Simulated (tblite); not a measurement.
## Geometry relaxation of C₇H₁₃FSSi

- system: C₇H₁₃FSSi
- method: GFN2-xTB geometry optimisation, gas phase (tblite 0.8.0)

It belongs to a series of runs on one base structure; here: H on C replaced by cBu.

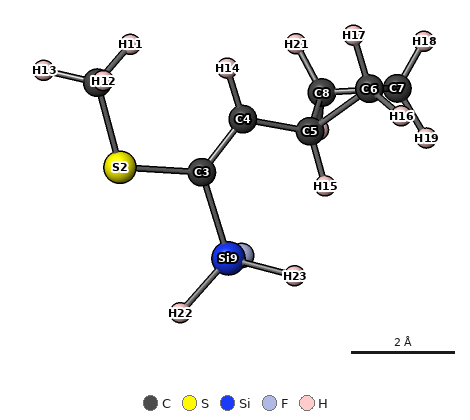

Figure 1. The input geometry (ball-and-stick view, seen at a tilt; atoms are numbered from 1 in the order of the input).

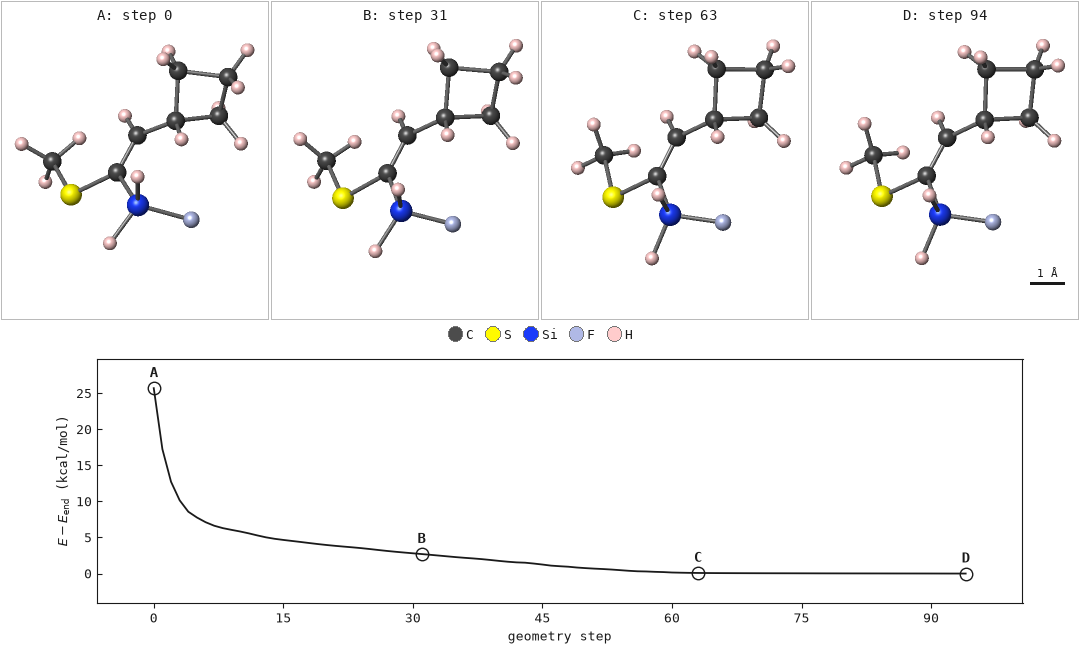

Figure 2. Frames of the relaxation (ball-and-stick view, seen at a tilt) above the curves, on which the letters mark them (steps are counted from 0).

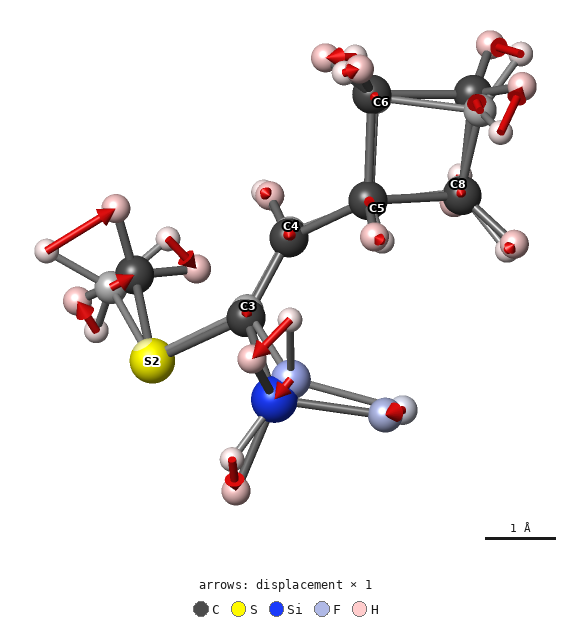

Figure 3. Start (faint) and end (solid) with the displacements as red arrows, at true length (ball-and-stick view, seen at a tilt). The two geometries are laid on each other by the best rigid fit. The energy falls by 25.7 kcal/mol in 94 geometry steps. Largest force component: 2.9 eV/Å at the start, 0.008 eV/Å at the end. The atom that moves furthest after the best rigid fit is H12 (1.19 Å). By element the largest moves are H 1.19 Å, C 0.47 Å, F 0.45 Å, Si 0.38 Å, S 0.06 Å. Distances before and after: Si9–F10 1.696 → 1.615 Å, C5–C8 1.503 → 1.548 Å, C7–H19 1.129 → 1.088 Å, C1–H11 1.119 → 1.086 Å. Among the angles that change: C1–S2–C3 114.2° → 105.1°, C7–C8–H20 107.5° → 116.6°, H22–Si9–H23 106.6° → 115.1°. (Atoms are counted from 1 in the order of the input.)

The input that produced these results follows, with the program's output.

Input:
```
{"job": {"kind": "relax", "xc": "GFN2-xTB", "basis": "xTB"}, "charge": 0, "multiplicity": 1}
C      3.574300    -1.093900    -0.865600
S      3.114300     0.469300    -0.101900
C      1.372600     0.644500     0.208700
C      0.463800    -0.257600    -0.116000
C     -0.960200     0.028400     0.208900
C     -1.757000    -1.191900     0.680300
C     -2.948800    -0.538700    -0.004300
C     -1.909600     0.058900    -0.955600
Si     0.833400     2.233900     1.005200
F     -0.250600     3.042700    -0.017400
H      2.661700    -1.545700    -1.328500
H      4.035900    -1.747300    -0.098900
H      4.297700    -0.935200    -1.682600
H      0.785000    -1.203500    -0.581400
H     -1.152300     0.918400     0.852100
H     -1.822900    -1.300000     1.787200
H     -1.486200    -2.124900     0.122500
H     -3.665100    -1.221200    -0.480500
H     -3.378800     0.211100     0.721600
H     -2.198200     1.122600    -1.145000
H     -1.677500    -0.532000    -1.836000
H      1.961700     3.080500     1.401200
H      0.102100     1.908700     2.236000
```

The first line tells a small driver script what to run in tblite; the rest is the geometry in Å.

Launch command:
```bash
OMP_NUM_THREADS=1 python <driver script> task.json out
```

The program's output:
```
step      E/eV     max force
  0    -851.91762    3.414
  1    -852.28418    1.206
  2    -852.48031    1.044
  3    -852.59198    1.005
  4    -852.66041    0.509
  5    -852.69526    0.451
  6    -852.72344    0.348
  7    -852.74473    0.316
  8    -852.75916    0.215
  9    -852.76954    0.224
 10    -852.77931    0.262
 11    -852.79056    0.252
 12    -852.80306    0.298
 13    -852.81454    0.246
 14    -852.82333    0.190
 15    -852.83010    0.201
 16    -852.83623    0.172
 17    -852.84236    0.192
 18    -852.84871    0.155
 19    -852.85490    0.147
 20    -852.86055    0.187
 21    -852.86562    0.176
 22    -852.87020    0.165
 23    -852.87457    0.170
 24    -852.87933    0.152
 25    -852.88477    0.168
 26    -852.89063    0.174
 27    -852.89625    0.165
 28    -852.90131    0.165
 29    -852.90599    0.142
 30    -852.91047    0.132
 31    -852.91492    0.140
 32    -852.91946    0.161
 33    -852.92411    0.147
 34    -852.92889    0.166
 35    -852.93356    0.134
 36    -852.93766    0.155
 37    -852.94141    0.150
 38    -852.94564    0.164
 39    -852.95078    0.212
 40    -852.95628    0.181
 41    -852.96119    0.148
 42    -852.96502    0.152
 43    -852.96697    0.290
 44    -852.97212    0.204
 45    -852.97805    0.140
 46    -852.98458    0.128
 47    -852.98814    0.133
 48    -852.99116    0.154
 49    -852.99604    0.128
 50    -852.99959    0.130
 51    -853.00261    0.104
 52    -853.00507    0.111
 53    -853.00811    0.117
 54    -853.01182    0.139
 55    -853.01566    0.132
 56    -853.01855    0.132
 57    -853.01967    0.103
 58    -853.02185    0.093
 59    -853.02338    0.082
 60    -853.02595    0.058
 61    -853.02711    0.062
 62    -853.02806    0.070
 63    -853.02860    0.062
 64    -853.02908    0.042
 65    -853.02942    0.041
 66    -853.02965    0.040
 67    -853.02983    0.028
 68    -853.03001    0.026
 69    -853.03018    0.025
 70    -853.03032    0.025
 71    -853.03043    0.028
 72    -853.03053    0.026
 73    -853.03062    0.021
 74    -853.03072    0.020
 75    -853.03084    0.025
 76    -853.03096    0.023
 77    -853.03108    0.023
 78    -853.03118    0.022
 79    -853.03126    0.017
 80    -853.03134    0.018
 81    -853.03141    0.017
 82    -853.03147    0.018
 83    -853.03153    0.016
 84    -853.03159    0.019
 85    -853.03167    0.022
 86    -853.03174    0.017
 87    -853.03180    0.018
 88    -853.03185    0.018
 89    -853.03191    0.017
 90    -853.03199    0.024
 91    -853.03210    0.031
 92    -853.03219    0.027
 93    -853.03225    0.014
 94    -853.03227    0.009
```

Trajectory as extended XYZ (Å, eV, eV/Å), 5 of the 95 frames kept, from step=0 to step=94:
```
23
Properties=species:S:1:pos:R:3:forces:R:3 step=0 energy=-851.91762
C     3.5743   -1.0939   -0.8656   -0.5740  -1.1070  -0.5660
S     3.1143    0.4693   -0.1019    0.4670   1.0660   0.3250
C     1.3726    0.6445    0.2087    0.7520  -0.2700  -0.5130
C     0.4638   -0.2576   -0.1160    0.1210  -0.1220   0.1810
C    -0.9602    0.0284    0.2089    1.1890  -1.5280  -0.1650
C    -1.7570   -1.1919    0.6803   -0.2070  -0.4960   1.2720
C    -2.9488   -0.5387   -0.0043   -0.5260  -0.6690   0.0620
C    -1.9096    0.0589   -0.9556   -1.8740   2.8520  -0.1100
Si    0.8334    2.2339    1.0052   -0.4160   1.4100   0.0010
F    -0.2506    3.0427   -0.0174    1.2320  -0.7780   1.0880
H     2.6617   -1.5457   -1.3285    0.8060   0.1370   0.5160
H     4.0359   -1.7473   -0.0989   -0.4630   0.2750  -0.4920
H     4.2977   -0.9352   -1.6826   -0.3010   0.2360   0.4930
H     0.7850   -1.2035   -0.5814   -0.7090   0.4080   0.2440
H    -1.1523    0.9184    0.8521    0.3770  -0.9520  -0.4960
H    -1.8229   -1.3000    1.7872    0.1150  -0.4800  -0.7620
H    -1.4862   -2.1249    0.1225    0.0320   0.7450   0.8860
H    -3.6651   -1.2212   -0.4805   -0.2030   0.4110   0.4930
H    -3.3788    0.2111    0.7216    0.0210  -0.7610  -1.2270
H    -2.1982    1.1226   -1.1450    0.4160  -0.7630  -0.9520
H    -1.6775   -0.5320   -1.8360    0.0070   0.1740   0.1970
H     1.9617    3.0805    1.4012   -0.2410   0.0110  -0.3910
H     0.1021    1.9087    2.2360   -0.0220   0.2000  -0.0830
23
Properties=species:S:1:pos:R:3:forces:R:3 step=24 energy=-852.87933
C     3.4818   -1.0413   -0.8507   -0.0440  -0.0020  -0.0030
S     3.1278    0.5798   -0.1020    0.0850   0.0320  -0.0310
C     1.3917    0.6622    0.2258    0.0150  -0.0060  -0.0140
C     0.4841   -0.2526   -0.1116   -0.0140  -0.0480   0.0130
C    -0.9560   -0.0870    0.1988   -0.0890  -0.0190   0.1120
C    -1.8233   -1.2591    0.7082   -0.0980  -0.0440   0.0010
C    -2.9970   -0.6574   -0.0831   -0.0210  -0.0680   0.0290
C    -1.9727    0.0918   -0.9452   -0.1090   0.0040  -0.0160
Si    1.0132    2.3005    1.0860    0.0220   0.0630   0.0360
F    -0.0193    3.1066    0.1421   -0.0280  -0.0110   0.0700
H     2.5893   -1.4194   -1.3327    0.0230  -0.0380  -0.0630
H     3.8211   -1.7218   -0.0737   -0.0200  -0.0090  -0.0670
H     4.2611   -0.8797   -1.5915   -0.0150  -0.0340   0.0880
H     0.7468   -1.1482   -0.6560   -0.0110  -0.1220   0.0010
H    -1.0742    0.7515    0.8846   -0.0060   0.0730   0.0810
H    -1.9438   -1.3608    1.7862    0.0240   0.0960  -0.0140
H    -1.5269   -2.2278    0.3075    0.1120   0.0710  -0.0750
H    -3.6741   -1.3449   -0.5870    0.0880  -0.0460  -0.0290
H    -3.5909    0.0219    0.5286    0.0580  -0.0060  -0.0260
H    -2.1973    1.1154   -1.2218   -0.0450   0.1060  -0.0370
H    -1.7083   -0.4708   -1.8374    0.0730  -0.0360  -0.0070
H     2.1940    3.1362    1.1539    0.0500   0.0460  -0.0300
H     0.3682    2.1319    2.3809   -0.0510  -0.0020  -0.0160
23
Properties=species:S:1:pos:R:3:forces:R:3 step=47 energy=-852.98814
C     3.3063   -1.1100   -0.9193   -0.0480  -0.0400   0.0100
S     3.0865    0.5537   -0.2028   -0.0110  -0.0460   0.0150
C     1.3725    0.7534    0.2369    0.0990  -0.0740   0.0330
C     0.4407   -0.1769    0.0277    0.0420   0.0400  -0.0930
C    -1.0092   -0.0015    0.3104    0.0640   0.0420  -0.0310
C    -1.8091   -1.2449    0.7452    0.0230   0.0410   0.0190
C    -2.9254   -0.8455   -0.2268   -0.0410  -0.0230  -0.0280
C    -1.9509    0.1199   -0.9157   -0.0080  -0.0070   0.0360
Si    1.1462    2.4211    1.1039   -0.0360  -0.0130  -0.0500
F    -0.0373    3.2405    0.3719   -0.0430  -0.0520   0.0280
H     2.5513   -1.3086   -1.6756    0.0440   0.0790   0.0020
H     3.2797   -1.8734   -0.1434   -0.0470   0.1040   0.0010
H     4.2947   -1.0875   -1.3767   -0.1240   0.0010   0.0470
H     0.7010   -1.1197   -0.4408   -0.0360   0.0110  -0.0160
H    -1.1713    0.8387    0.9868    0.0400  -0.0030   0.0330
H    -2.0718   -1.3083    1.7985    0.0120  -0.0080   0.0140
H    -1.3122   -2.1653    0.4400   -0.0290  -0.0070   0.0510
H    -3.3299   -1.6465   -0.8380   -0.0040  -0.0620  -0.1060
H    -3.7572   -0.3374    0.2554    0.0470   0.0570   0.0720
H    -2.3122    1.1250   -1.1300    0.0260  -0.0920  -0.0150
H    -1.5199   -0.3145   -1.8172    0.0300   0.0760   0.0290
H     2.3081    3.2744    0.9329    0.0110  -0.0320   0.0110
H     0.7147    2.2403    2.4866   -0.0110   0.0100  -0.0600
23
Properties=species:S:1:pos:R:3:forces:R:3 step=70 energy=-853.03032
C     3.1710   -1.1233   -0.9342    0.0100  -0.0010   0.0030
S     3.1083    0.5303   -0.1860    0.0100   0.0110   0.0040
C     1.4057    0.7606    0.2515   -0.0040  -0.0180  -0.0010
C     0.4648   -0.1545    0.0215   -0.0190   0.0070  -0.0140
C    -0.9756    0.0280    0.3357   -0.0050   0.0020  -0.0070
C    -1.7623   -1.2246    0.7751    0.0040   0.0010   0.0020
C    -2.8375   -0.9111   -0.2747    0.0010   0.0110  -0.0080
C    -1.9096    0.1430   -0.8941    0.0060   0.0090   0.0050
Si    1.1467    2.4290    1.0971   -0.0020  -0.0060  -0.0110
F    -0.1204    3.1693    0.4239   -0.0040  -0.0060  -0.0030
H     2.5275   -1.1603   -1.8087    0.0120  -0.0030   0.0010
H     2.8834   -1.8686   -0.1983   -0.0030  -0.0200  -0.0150
H     4.2049   -1.2715   -1.2293    0.0040  -0.0030   0.0040
H     0.6940   -1.0896   -0.4746    0.0000   0.0150   0.0040
H    -1.1184    0.8616    1.0238    0.0000  -0.0060  -0.0090
H    -2.0915   -1.2348    1.8118    0.0020   0.0040   0.0050
H    -1.2255   -2.1492    0.5689    0.0040  -0.0050  -0.0020
H    -3.1207   -1.7361   -0.9254   -0.0020   0.0020  -0.0010
H    -3.7378   -0.4792    0.1562   -0.0070   0.0000   0.0110
H    -2.3322    1.1304   -1.0632   -0.0120  -0.0190   0.0050
H    -1.4319   -0.1974   -1.8115    0.0010   0.0030   0.0080
H     2.2665    3.3163    0.8468    0.0110   0.0110   0.0050
H     0.7860    2.2589    2.4978   -0.0060   0.0120   0.0160
23
Properties=species:S:1:pos:R:3:forces:R:3 step=94 energy=-853.03227
C     3.1868   -1.1284   -0.9309    0.0020   0.0000  -0.0010
S     3.1173    0.5080   -0.1443    0.0040   0.0020   0.0010
C     1.4085    0.7520    0.2613   -0.0040   0.0050  -0.0020
C     0.4593   -0.1468    0.0031    0.0000   0.0020  -0.0040
C    -0.9799    0.0353    0.3243    0.0040   0.0000  -0.0020
C    -1.7548   -1.2216    0.7739    0.0050   0.0000   0.0020
C    -2.8439   -0.9137   -0.2632   -0.0030   0.0000   0.0030
C    -1.9297    0.1462   -0.8926    0.0010   0.0010   0.0020
Si    1.1480    2.4258    1.0972    0.0010   0.0020   0.0010
F    -0.1119    3.1542    0.3976    0.0000   0.0040   0.0020
H     2.5806   -1.1323   -1.8321   -0.0030  -0.0030  -0.0030
H     2.8605   -1.8931   -0.2317   -0.0030   0.0060   0.0000
H     4.2304   -1.2813   -1.1874    0.0010  -0.0040   0.0020
H     0.6859   -1.0754   -0.5061    0.0030   0.0000   0.0030
H    -1.1190    0.8679    1.0140    0.0050  -0.0040   0.0000
H    -2.0714   -1.2329    1.8147    0.0010   0.0050   0.0010
H    -1.2146   -2.1430    0.5625   -0.0010  -0.0050  -0.0050
H    -3.1312   -1.7394   -0.9112    0.0030  -0.0040  -0.0010
H    -3.7413   -0.4884    0.1805   -0.0050   0.0060   0.0020
H    -2.3632    1.1300   -1.0526   -0.0020  -0.0030  -0.0040
H    -1.4613   -0.1881   -1.8166   -0.0030  -0.0020  -0.0020
H     2.2694    3.3144    0.8528   -0.0030  -0.0080   0.0040
H     0.7708    2.2777    2.4968   -0.0020   0.0020   0.0010
```

Results in brief:

```csv
quantity,value
outcome,converged
total energy,−853.0323 eV
hardware,"1 CPU thread, shared host"
wall time,1.7 s
peak memory,0.18 GiB
```

Hardware: one thread of Arm Neoverse N1. The machine was shared with other jobs.
